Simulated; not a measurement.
# Thickness series of a Mg/MoS2/ZrN junction, part 5 of 7

Aim: the conductance of Mg/MoS2/ZrN junctions as the barrier thickens. The lower electrode is Mg hcp(0001), the upper one ZrN rock salt(111); the barrier is MoS2 3R layers (two layers in the relaxed core). In the first transport cell, after relaxation, the nearest pair of electrode and barrier is Mg–S at 2.58 Å, along the normal, at the lower face and N–S at 3.24 Å, at a slant, too long for a bond, at the upper one. A gap without bonds adds to the barrier. All share a net of side 3.17 Å, which strains the lower electrode by -0.6 %, the upper one by -2.5 % and the barrier by +0.0 %, against typed lattice constants near PBE's. The first steps treat the bulk electrodes alone.

PBE+D3(BJ) DFT, plane waves, PAW files (the session's first sound run).

So far, transmission at the Fermi level (a spin, zone mean): step 5 (T(E) of the junction) 5.7e-4. Also channels of the lower lead: step 5 0.882.

### Step 6. Conductance, atomic planes in the barrier 3, gap between the electrodes 8.39 Å

Level of this step: PBE DFT, plane waves, PAW files; ballistic transmission by layer matching between semi-infinite leads.

System of this step: Mg/MoS2/ZrN. The cell holds 29 atoms: 11 Mg, 2 S, 1 Mo, 8 N and 7 Zr. Its edges and angles: a = 3.170 Å, b = 3.170 Å, c = 65.827 Å, α = 90.0°, β = 90.0°, γ = 120.0°. Regions: left electrode, 11 atoms (11 Mg); barrier, 3 atoms (2 S and 1 Mo); right electrode, 15 atoms (8 N and 7 Zr). Vacuum lies along c.

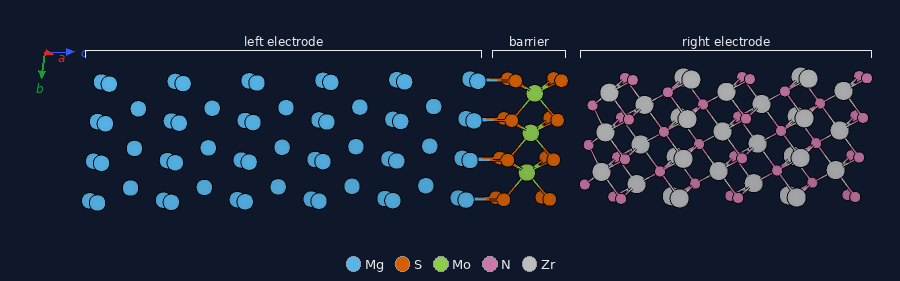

The cell of this step (magnesium blue, sulfur orange, molybdenum green, nitrogen pink, zirconium light grey). Bonds to atoms that aren't drawn are left out. 1×3×1 cells are drawn. Some periodic images of atoms are drawn too.

The conductance needs T(E) within ten thermal energies of the Fermi level, on steps under 1.5 kT, and a finer mesh (30×30), since the current can rest on few wavevectors.

The input, input.yaml:

```yaml
crystal:
  lattice:
    - [3.17, 0.0, 0.0]
    - [-1.585, 2.74530053, 0.0]
    - [0.0, 0.0, 65.8265359825]
  atoms:
    - { symbol: Mg, position: [0.0, 0.0, 0.1063400936] }
    - { symbol: Mg, position: [0.33333333, 0.66666667, 0.144696723] }
    - { symbol: Mg, position: [0.0, 0.0, 0.1830533524] }
    - { symbol: Mg, position: [0.33333333, 0.66666667, 0.2214099818] }
    - { symbol: Mg, position: [0.0, 0.0, 0.2597666112] }
    - { symbol: Mg, position: [0.33333333, 0.66666667, 0.2981232406] }
    - { symbol: Mg, position: [0.0, 0.0, 0.33647987] }
    - { symbol: Mg, position: [0.33333333, 0.66666667, 0.3748364994] }
    - { symbol: Mg, position: [0.0, 0.0, 0.4131931288] }
    - { symbol: Mg, position: [0.33333333, 0.66666667, 0.4515497582] }
    - { symbol: Mg, position: [0.0, 0.0, 0.4893145089] }
    - { symbol: S, position: [0.0, 0.0, 0.528554479] }
    - { symbol: Mo, position: [0.66666667, 0.33333333, 0.5524793549] }
    - { symbol: S, position: [0.0, 0.0, 0.5761879638] }
    - { symbol: "N", position: [0.33333333, 0.66666667, 0.6167370019] }
    - { symbol: Zr, position: [0.66666667, 0.33333333, 0.6300531123] }
    - { symbol: "N", position: [0.0, 0.0, 0.650330558] }
    - { symbol: Zr, position: [0.33333333, 0.66666667, 0.6706080037] }
    - { symbol: "N", position: [0.66666667, 0.33333333, 0.6908854494] }
    - { symbol: Zr, position: [0.0, 0.0, 0.7111628951] }
    - { symbol: "N", position: [0.33333333, 0.66666667, 0.7314403408] }
    - { symbol: Zr, position: [0.66666667, 0.33333333, 0.7517177865] }
    - { symbol: "N", position: [0.0, 0.0, 0.7719952322] }
    - { symbol: Zr, position: [0.33333333, 0.66666667, 0.7922726779] }
    - { symbol: "N", position: [0.66666667, 0.33333333, 0.8125501236] }
    - { symbol: Zr, position: [0.0, 0.0, 0.8328275693] }
    - { symbol: "N", position: [0.33333333, 0.66666667, 0.853105015] }
    - { symbol: Zr, position: [0.66666667, 0.33333333, 0.8733824607] }
    - { symbol: "N", position: [0.0, 0.0, 0.8936599064] }
kpoints:
  mp_grid: { grid: [12, 12, 1] }
scf:
  occupations: { method: fermi_dirac, width: 0.1 }
  max_iter: 150
hamiltonian:
  xc: pbe
output:
  transmission:
    kmesh: [30, 30]
    e_range: [-0.26, 0.27]
    de: 0.0375
    leads: [[4, 6], [21, 23]]
```

Launch:

```
$ dft run input.yaml --threads 4 --pin off --max-ram 10240MiB --backend cpu --events-out ev --progress --plain --runs-dir out
```

Numbers of over 12 decimals in the logs are rounded to 6 here.

Log:

```text
[...]
Crystal: 29 atoms, lattice volume = 572.862 Å³
Basis set: ecut = 420 eV, 11175 PW (Γ)
Bands: 159, of which v1, the nominal top of the filled ones, is band 130 counted from 1 (129 counted from 0)
Symmetry: 6 space group operations
[...]
k-points: 19 of 144 (time reversal used)
[...]
SCF iter   1: F=—  HF=-60308.752431 eV  |F-HF|=—  |Δ(HF+E_count)|=         —  Δρ=2.44e-2  dr2=1.66e3  ethr=1.77e-3  ⟨swp⟩=10.4  Hψ=15312  notcnv=0  defer=6
[...]
SCF iter  12: F=-60303.960348 eV  HF=-60303.960348 eV  |F-HF|=2.91e-8  |Δ(HF+E_count)|=   3.62e-8  Δρ=1.93e-6  dr2=5.25e-8  ethr=3.85e-11  ⟨swp⟩=24.1  Hψ=12261  notcnv=0
SCF 1 converged in 12 iterations: F = -60303.960348 eV  dr2 = 5.25e-8
[...]
transmission: 506 of 5005 steps passed
transmission: 1001 of 5005 steps passed
[...]
transmission: 5005 of 5005 steps passed
SCF converged after 12 iterations
Free energy (F): -60303.960348 eV
[...]
Internal energy: -60303.614048 eV  (E = F + TS)
E sigma→0 (E₀):  -60303.787198 eV
Entropy (-TS):   -0.346300 eV (-11.941 meV/atom)
Fermi energy:    7.654418 eV
[...]
--- Band table (eV; the first three rows and the last of 19) ---
  k-point 0: bands = [... 126 lower, 7.0520, 7.3277, 7.3277, 7.3586, 7.6836, 7.6836, 7.8732, 7.9366, ... 25 higher]
  k-point 1: bands = [... 126 lower, 7.0652, 7.0918, 7.3155, 7.3897, 7.6949, 7.8268, 7.8427, 8.0065, ... 25 higher]
  k-point 2: bands = [... 126 lower, 6.5678, 7.0237, 7.2769, 7.3121, 7.4579, 8.0616, 8.1398, 8.1765, ... 25 higher]
  k-point 18: bands = [... 126 lower, 7.5428, 7.6052, 7.6105, 7.7416, 7.9206, 7.9646, 8.0438, 8.1617, ... 25 higher]
--- Transmission ---
  basis      : 85 plane waves across, 55 finite elements along
  points     : 91, standing for a mesh of 30 x 30
  filling    : by the input's occupations and mesh, since the crystals that have channels conduct as metals do. If one of these is a semiconductor, that mesh has misplaced its level
[...]
filled         : 45.1 meV under the level at which it is neutral
    channels       : 8.944444e-1 a spin
    conductance    : 7.6464e14 S/m² at 300 K; may be off by some 0.0 % by where its bands' edges are placed, 7.9 % from the k-mesh, 1.4 % from the distance to neutral
    slowest decay  : 0.0141 /Å at (0.2333, 0.1000)
  crystal 1  : Zr1N1, at the sites [21, 23], period 2.6696 Å, over 18.69 Å; its Hamiltonian steps by up to 6.2 meV
[...]
filled         : 30.9 meV under the level at which it is neutral
    channels       : 1.293333e0 a spin
[...]
slowest decay  : 0.1698 /Å at (0.3333, 0.3000)
  junction   : crystal 0 to crystal 1, 19.06 to 49.33 Å
    transmission   : 7.281917e-3 a spin
    conductance    : 6.4380e12 S/m² at 300 K (5.7338e12 on every other point, 6.4311e12 on every other energy)
    error estimate : 0.1 % from the energy spacing and 0.0 % from band edges of the leads and from resonances (wavevectors taken as independent; lower de), 11.0 % from the k-mesh, 15.0 % from the steps of its leads' Hamiltonians or their offsets (lay more layers), 9.8 % from the distance to neutral
    resistance     : 1.5424e-1 Ω µm² beyond half of each lead's own
```

Run time: 3.1 min. Hardware: 4 threads of Arm Neoverse V2, shared host; peak memory 2.7 GiB.

Numbers from this step:

```yaml
free_energy: -60303.9603 eV
fermi_energy: 7.654 eV
transmission_at_the_fermi_level_a_spin_zone_mean: 0.007282
channels_of_the_lower_lead: 0.8944
channels_of_the_upper_lead: 1.293
potential_step_in_the_lower_lead: 34.3 meV
ballistic_conductance_of_the_lower_lead: 7.65e14 S/m²
potential_step_in_the_upper_lead: 6.2 meV
ballistic_conductance_of_the_upper_lead: 1.15e15 S/m²
junction_conductance: 6.44e12 S/m²
error_estimates_by_source_in_the_log_s_order: 0.1, 0, 11, 15, 9.8 %
resistance_area_product_beyond_the_leads: 0.1542 Ω um²
```

One spin. Transmission, zone mean against energy, zero at the Fermi level:

```csv
energy (eV),"transmission, zone mean"
-0.260,0.00552
-0.223,0.00578
-0.185,0.00605
-0.147,0.00605
-0.110,0.00622
-0.072,0.00632
-0.035,0.00668
0.003,0.00728
0.040,0.00771
0.077,0.00855
0.115,0.00887
0.152,0.00961
0.190,0.0107
0.228,0.0113
0.265,0.0109
```

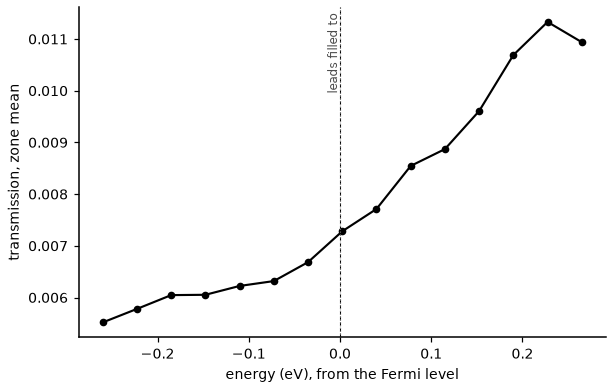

Transmission, zone mean, plotted against energy.

One spin. The open channels, zone mean by energy, zero at the Fermi level:

```csv
energy (eV),lower lead,upper lead
-0.260,0.814,1.15
-0.223,0.848,1.17
-0.185,0.794,1.21
-0.147,0.808,1.23
-0.110,0.781,1.23
-0.072,0.801,1.24
-0.035,0.841,1.25
0.003,0.894,1.29
0.040,0.874,1.29
0.077,0.848,1.36
0.115,0.874,1.37
0.152,0.954,1.35
0.190,0.963,1.39
0.228,0.937,1.45
0.265,0.923,1.44
```

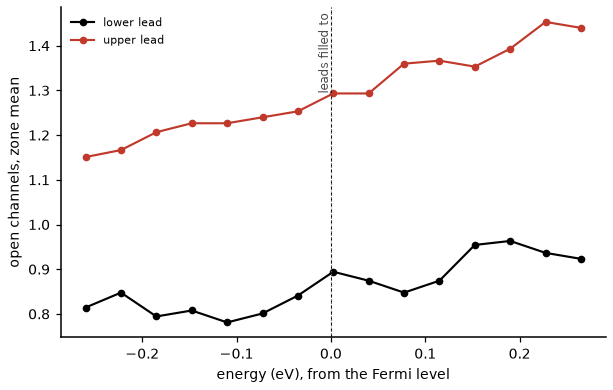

Open channels, zone mean against energy.

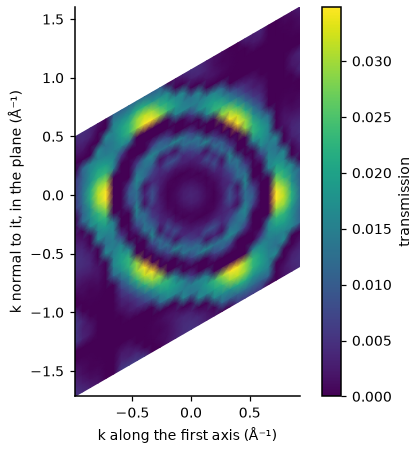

Transmission over k1 and k2. At 0.0025 eV from the Fermi level.

G = 6.4e12 S/m² (1/G = 0.155 Ω µm²). The largest error estimate is 15 %, from the leads' potential steps. In the worse lead the potential repeats within 34 meV, which the program flags as too much for a lead, so G carries that doubt. By hand, Landauer's formula with T at one energy: G = (e²/h) ΣT / A = 3.874e-5 S × 0.0146 / 8.703 Å² = 6.5e12 S/m², with T summed over both spins. The printed value averages T over the Fermi window and is 0.99 times this.

### Step 7. Conductance, 32 atoms

System of this step: Mg/MoS2/ZrN. The cell holds 32 atoms: 11 Mg, 4 S, 2 Mo, 8 N and 7 Zr. Its edges and angles: a = 3.170 Å, b = 3.170 Å, c = 71.780 Å, α = 90.0°, β = 90.0°, γ = 120.0°. Regions: left electrode, 11 atoms (11 Mg); barrier, 6 atoms (4 S and 2 Mo); right electrode, 15 atoms (8 N and 7 Zr). Vacuum lies along c.

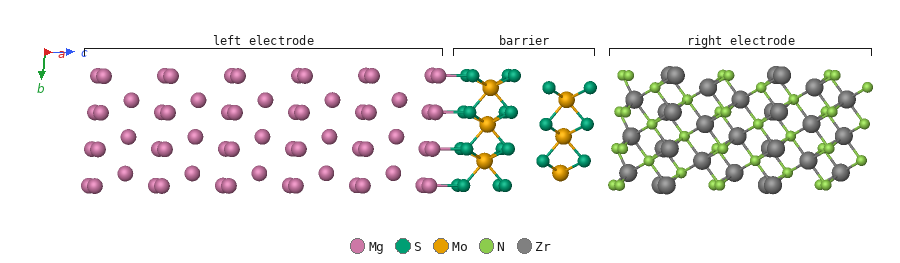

The cell of this step (magnesium pink, sulfur teal, molybdenum orange, nitrogen green, zirconium grey). Bonds to atoms that aren't drawn are left out. 1×3×1 cells are drawn. Some periodic images of atoms are drawn too.

Barrier layers are added or taken out in the middle, and the relaxed faces stay.

The input, input.yaml:

```yaml
crystal:
  lattice:
    - [3.17, 0.0, 0.0]
    - [-1.585, 2.74530053, 0.0]
    - [0.0, 0.0, 71.78013551]
  atoms:
    - { symbol: Mg, position: [0.0, 0.0, 0.0975200165] }
    - { symbol: Mg, position: [0.33333333, 0.66666667, 0.1326952642] }
    - { symbol: Mg, position: [0.0, 0.0, 0.1678705119] }
    - { symbol: Mg, position: [0.33333333, 0.66666667, 0.2030457595] }
    - { symbol: Mg, position: [0.0, 0.0, 0.2382210072] }
    - { symbol: Mg, position: [0.33333333, 0.66666667, 0.2733962549] }
    - { symbol: Mg, position: [0.0, 0.0, 0.3085715026] }
    - { symbol: Mg, position: [0.33333333, 0.66666667, 0.3437467502] }
    - { symbol: Mg, position: [0.0, 0.0, 0.3789219979] }
    - { symbol: Mg, position: [0.33333333, 0.66666667, 0.4140972456] }
    - { symbol: Mg, position: [0.0, 0.0, 0.4487297063] }
    - { symbol: S, position: [0.0, 0.0, 0.4847150285] }
    - { symbol: Mo, position: [0.66666667, 0.33333333, 0.5066555235] }
    - { symbol: S, position: [0.0, 0.0, 0.5284102612] }
    - { symbol: S, position: [0.66666667, 0.33333333, 0.5679526936] }
    - { symbol: Mo, position: [0.33333333, 0.66666667, 0.5895976841] }
    - { symbol: S, position: [0.66666667, 0.33333333, 0.6113398498] }
    - { symbol: "N", position: [0.0, 0.0, 0.648525663] }
    - { symbol: Zr, position: [0.33333333, 0.66666667, 0.6607373065] }
    - { symbol: "N", position: [0.66666667, 0.33333333, 0.6793328971] }
    - { symbol: Zr, position: [0.0, 0.0, 0.6979284876] }
    - { symbol: "N", position: [0.33333333, 0.66666667, 0.7165240781] }
    - { symbol: Zr, position: [0.66666667, 0.33333333, 0.7351196687] }
    - { symbol: "N", position: [0.0, 0.0, 0.7537152592] }
    - { symbol: Zr, position: [0.33333333, 0.66666667, 0.7723108497] }
    - { symbol: "N", position: [0.66666667, 0.33333333, 0.7909064403] }
    - { symbol: Zr, position: [0.0, 0.0, 0.8095020308] }
    - { symbol: "N", position: [0.33333333, 0.66666667, 0.8280976213] }
    - { symbol: Zr, position: [0.66666667, 0.33333333, 0.8466932119] }
    - { symbol: "N", position: [0.0, 0.0, 0.8652888024] }
    - { symbol: Zr, position: [0.33333333, 0.66666667, 0.883884393] }
    - { symbol: "N", position: [0.66666667, 0.33333333, 0.9024799835] }
kpoints:
  mp_grid: { grid: [12, 12, 1] }
scf:
  occupations: { method: fermi_dirac, width: 0.1 }
  max_iter: 150
hamiltonian:
  xc: pbe
output:
  transmission:
    kmesh: [30, 30]
    e_range: [-0.26, 0.27]
    de: 0.0375
    leads: [[4, 6], [24, 26]]
```

Log:

```text
[...]
Crystal: 32 atoms, lattice volume = 624.674 Å³
Basis set: ecut = 420 eV, 12167 PW (Γ)
Bands: 175, of which v1, the nominal top of the filled ones, is band 143 counted from 1 (142 counted from 0)
Symmetry: 6 space group operations
[...]
k-points: 19 of 144 (time reversal used)
[...]
SCF iter   1: F=—  HF=-67072.251314 eV  |F-HF|=—  |Δ(HF+E_count)|=         —  Δρ=2.52e-2  dr2=2.30e3  ethr=1.77e-3  ⟨swp⟩=10.3  Hψ=16894  notcnv=0  defer=3
[...]
SCF iter  14: F=-67066.607764 eV  HF=-67066.607764 eV  |F-HF|=7.01e-8  |Δ(HF+E_count)|=   6.43e-9  Δρ=1.30e-6  dr2=8.33e-8  ethr=3.50e-11  ⟨swp⟩=20.9  Hψ=13251  notcnv=0
SCF 1 converged in 14 iterations: F = -67066.607764 eV  dr2 = 8.33e-8
[...]
transmission: 578 of 5733 steps passed
transmission: 1147 of 5733 steps passed
[...]
transmission: 5733 of 5733 steps passed
SCF converged after 14 iterations
Free energy (F): -67066.607764 eV
[...]
Internal energy: -67066.249017 eV  (E = F + TS)
E sigma→0 (E₀):  -67066.428390 eV
Entropy (-TS):   -0.358747 eV (-11.211 meV/atom)
Fermi energy:    7.957259 eV
[...]
--- Band table (eV; the first three rows and the last of 19) ---
  k-point 0: bands = [... 139 lower, 7.6307, 7.6307, 7.6494, 7.9891, 7.9891, 8.0219, 8.2081, 8.2279, ... 28 higher]
  k-point 1: bands = [... 139 lower, 7.3730, 7.6181, 7.6859, 7.8664, 8.0151, 8.1324, 8.1596, 8.2927, ... 28 higher]
  k-point 2: bands = [... 139 lower, 7.3103, 7.4708, 7.5617, 7.6146, 7.7751, 8.3733, 8.4227, 8.4569, ... 28 higher]
  k-point 18: bands = [... 139 lower, 7.8441, 7.9054, 7.9055, 8.0427, 8.1841, 8.2446, 8.2935, 8.3433, ... 28 higher]
--- Transmission ---
  basis      : 85 plane waves across, 63 finite elements along
  points     : 91, standing for a mesh of 30 x 30
[...]
filled         : 42.9 meV under the level at which it is neutral
    channels       : 8.944444e-1 a spin
[...]
slowest decay  : 0.0146 /Å at (0.2333, 0.1000)
[...]
filled         : 29.3 meV under the level at which it is neutral
    channels       : 1.300000e0 a spin
[...]
slowest decay  : 0.1689 /Å at (0.3333, 0.3000)
  junction   : crystal 0 to crystal 1, 19.06 to 55.59 Å
    transmission   : 5.125263e-4 a spin
[...]
resistance     : 1.9523e0 Ω µm² beyond half of each lead's own
```

The job ended after 3.8 min (4 threads; peak memory 3.2 GiB).

Numbers from this step:

```yaml
free_energy: -67066.6078 eV
fermi_energy: 7.957 eV
transmission_at_the_fermi_level_a_spin_zone_mean: 5.13e-4
channels_of_the_upper_lead: 1.3
potential_step_in_the_lower_lead: 34.4 meV
ballistic_conductance_of_the_lower_lead: 7.66e14 S/m²
potential_step_in_the_upper_lead: 66.2 meV
junction_conductance: 5.12e11 S/m²
error_estimates_by_source_in_the_log_s_order: 2.5, 0, 24.2, 105.2, 1 %
resistance_area_product_beyond_the_leads: 1.952 Ω um²
```

One spin. The transmission, zone mean by energy, zero at the Fermi level:

```csv
energy (eV),"transmission, zone mean"
-0.260,0.00238
-0.223,0.00208
-0.185,0.00107
-0.147,0.00111
-0.110,0.00110
-0.072,7.8e-4
-0.035,5.4e-4
0.003,5.1e-4
0.040,5.8e-4
0.077,5.9e-4
0.115,5.7e-4
0.152,6.6e-4
0.190,8.6e-4
0.228,7.7e-4
0.265,6.4e-4
```

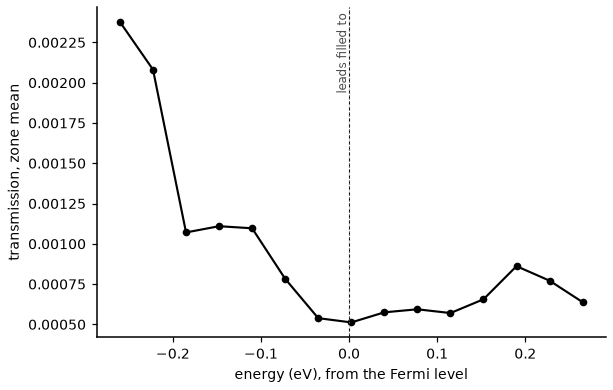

Transmission, zone mean against energy.

One spin. The open channels, zone mean by energy, zero at the Fermi level:

```csv
energy (eV),lower lead,upper lead
-0.260,0.814,1.15
-0.223,0.848,1.17
-0.185,0.808,1.21
-0.147,0.808,1.23
-0.110,0.781,1.23
-0.072,0.801,1.25
-0.035,0.841,1.25
0.003,0.894,1.3
0.040,0.874,1.29
0.077,0.861,1.37
0.115,0.874,1.37
0.152,0.954,1.35
0.190,0.963,1.39
0.228,0.937,1.45
0.265,0.923,1.44
```

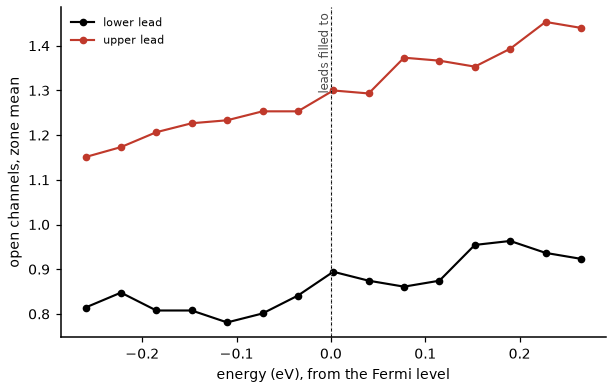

Open channels, zone mean, plotted against energy.

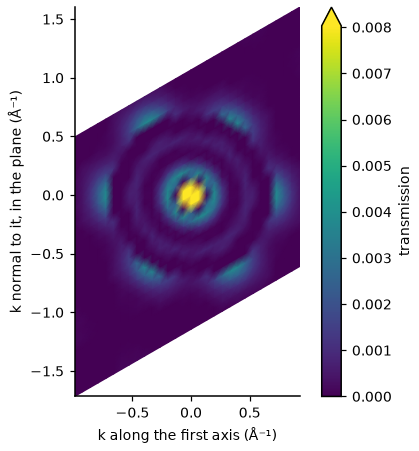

Transmission over k1 and k2. At 0.0025 eV from the Fermi level.

G = 5.1e11 S/m² (1/G = 1.95 Ω µm²), 0.080 times the step before of this kind. The largest error estimate is 105 %, from the leads' potential steps. In the worse lead the potential repeats within 66 meV, which the program flags as too much for a lead, so G carries that doubt.

(Part 5 of 7 ends here.)

[Logs are printed without paths, hosts, clocks, repeated set-up lines and the standing remarks that a program may print on its own settings, such as how far it seeks lower states.]

[Hosts, paths, dates, database ids (printed as entryN), source tags and the programs' standing remarks are cut or masked in the printed files.]
